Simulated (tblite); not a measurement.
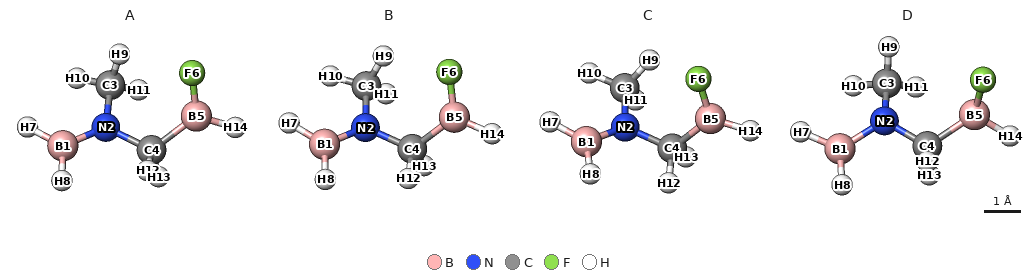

4 geometries from one relaxation of C₂H₈B₂FN, in shuffled order. A ball-and-stick model, seen at a tilt.

Level of theory: GFN2-xTB geometry optimisation, gas phase in tblite. 

Question: Put them in the order of the run, from the start to the converged end.

Answer: D, A, B, C. They are steps 0, 36, 53, 99, at +139.8 kJ/mol, +10.8 kJ/mol, +4.07 kJ/mol relative to the last. The largest move after the best rigid fit is that of H12, 1.07 Å. Largest moves by element: H 1.07 Å, F 0.73 Å, B 0.56 Å, C 0.39 Å, N 0.29 Å. Some distances before and after: B5–F6 1.456 → 1.313 Å, B1–N2 1.477 → 1.376 Å, C3–H10 1.133 → 1.087 Å, N2–C4 1.421 → 1.457 Å. Among the angles between lasting bonds that change: H7–B1–H8 112.9° → 121.3°, C4–B5–H14 115.3° → 122.8°, B1–N2–C4 116.4° → 123.7°. The energy falls by 139.8 kJ/mol in 99 geometry steps. Cost: 0.73 s on 1 thread of Arm Neoverse N1, with other jobs on the host.
